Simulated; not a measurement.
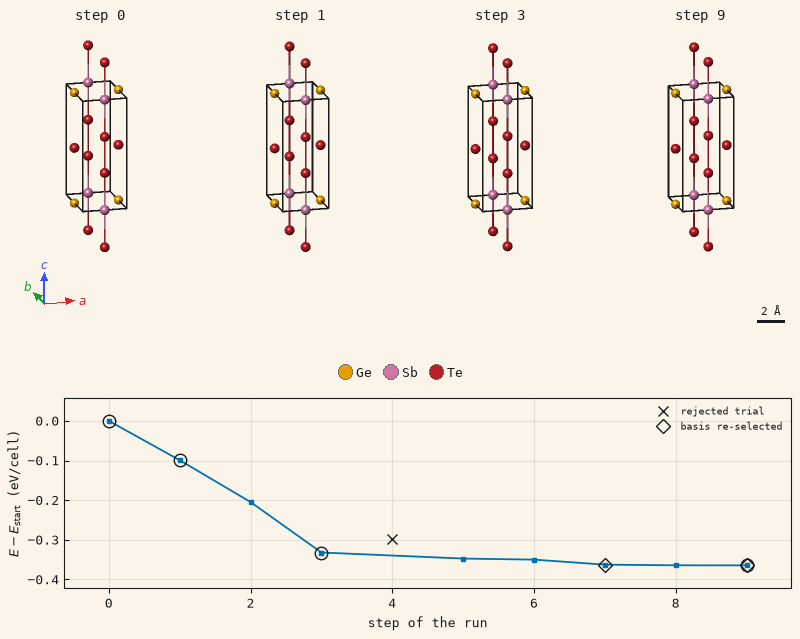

Frames of a relaxation of a crystal of GeSbTe3 (a generated structure, set up in Pmmm) (coarse preliminary run), marked on the history of the run. The picture is a ball-and-stick view of the cell of the calculation, seen slightly off an axis.

Level of theory: DFT PBE, scalar-relativistic, plane waves, PAW. (plane-wave cutoff 420 eV; k-point mesh 6 × 4 × 2; occupations gaussian; smearing width 0.1 eV; no spin polarisation; cell and atoms relaxed; force threshold 0.04 eV/Å; at most 70 steps)

Question: What happens along the run?

Answer: The largest moves relative to the cell, 0.044 Å, are those of Te atoms. Ge and Sb stay in place. Cell: a 3.490 → 4.056 Å (+16.2 %), b 5.025 → 4.313 Å (−14.2 %), c 8.809 → 8.858 Å (+0.6 %). Volume +0.3 %. Some distances before and after: Te–Te 3.490 → 4.056 Å, Te–Te 2.874 → 2.977 Å, Sb–Te 2.967 → 2.940 Å. The space group stays Pmmm (No. 47). Over 6 accepted moves (9 points after the start) the energy falls by 0.364 eV per cell of the calculation. Largest force component: 0.01 eV/Å at the start, 0.0058 eV/Å at the end. The pressure goes from 0.26 to 0.04 GPa. The line search rejected the trial step at point 4 of the run. The SCF was repeated twice at an unchanged geometry on a basis and grid sized afresh for the cell, which shifted the energy by 12.7 meV per cell of the calculation at most. From step 0 to 1: volume +0.8 %, energy −99.2 meV per cell of the calculation. From step 1 to 3: Te atoms move most (0.05 Å), volume −2.0 %, energy −0.233 eV per cell of the calculation. From step 3 to 9: volume +1.5 %, energy −32.4 meV per cell of the calculation.

```json
{"step": "0", "E − E(0), meV/atom": "0.00", "largest force component, eV/Å": "0.0103", "pressure, GPa": "0.26", "volume, Å³/atom": "30.900", "note": ""}
{"step": "1", "E − E(0), meV/atom": "-19.83", "largest force component, eV/Å": "0.1595", "pressure, GPa": "-0.11", "volume, Å³/atom": "31.154", "note": ""}
{"step": "2", "E − E(0), meV/atom": "-40.95", "largest force component, eV/Å": "0.5085", "pressure, GPa": "0.26", "volume, Å³/atom": "30.759", "note": ""}
{"step": "3", "E − E(0), meV/atom": "-66.40", "largest force component, eV/Å": "0.1153", "pressure, GPa": "0.62", "volume, Å³/atom": "30.534", "note": ""}
{"step": "4", "E − E(0), meV/atom": "-59.71", "largest force component, eV/Å": "0.4698", "pressure, GPa": "0.10", "volume, Å³/atom": "30.668", "note": "rejected"}
{"step": "5", "E − E(0), meV/atom": "-69.46", "largest force component, eV/Å": "0.0426", "pressure, GPa": "-0.23", "volume, Å³/atom": "31.075", "note": ""}
{"step": "6", "E − E(0), meV/atom": "-69.99", "largest force component, eV/Å": "0.0068", "pressure, GPa": "0.03", "volume, Å³/atom": "30.870", "note": ""}
{"step": "7", "E − E(0), meV/atom": "-72.52", "largest force component, eV/Å": "0.0072", "pressure, GPa": "0.20", "volume, Å³/atom": "30.870", "note": "same geometry, new basis"}
{"step": "8", "E − E(0), meV/atom": "-72.86", "largest force component, eV/Å": "0.0059", "pressure, GPa": "0.04", "volume, Å³/atom": "30.987", "note": ""}
{"step": "9", "E − E(0), meV/atom": "-72.88", "largest force component, eV/Å": "0.0058", "pressure, GPa": "0.04", "volume, Å³/atom": "30.987", "note": "same geometry, new basis"}
```

The PBE cell relaxation behind this (5 atoms in its input) took 2.1 min of wall time on one thread of Intel Xeon Platinum 8259CL (Skylake/Cascade Lake), with a peak memory of 0.56 GiB. Launch command: `dft run input.yaml --threads 1 --pin off --max-ram 2560MiB --backend cpu --events-out ev --progress --plain --runs-dir out`. The host was shared with other jobs. The program was a development build.
